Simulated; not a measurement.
```xyz
5
charge 0, multiplicity 1
O    -0.8833   -0.9040    1.5582
C     0.6872    0.6999   -0.7275
Se   -0.3777   -0.3833    0.0972
H    -1.1131   -1.1194   -0.9528
H     1.2603    1.2753    0.0172
```

Work out the structure from the coordinates.

Formula CH₂OSe. This geometry has Cs symmetry. All atoms lie on one plane. Coordination: 1 C bent; 1 Se trigonal planar.

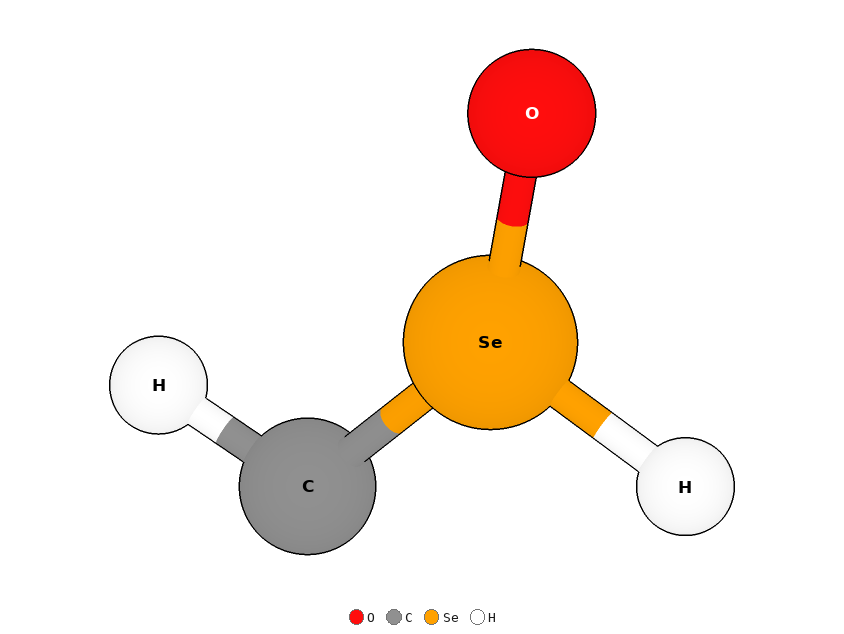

(Drawn from a calculation with the program.)

Timing: the PBE0-D4/def2-TZVPP run behind this (5 atoms in its input) took 1.4 s of wall time on 2 threads of Arm Neoverse V2. The host was shared, so the time is rough. The program was a development build.
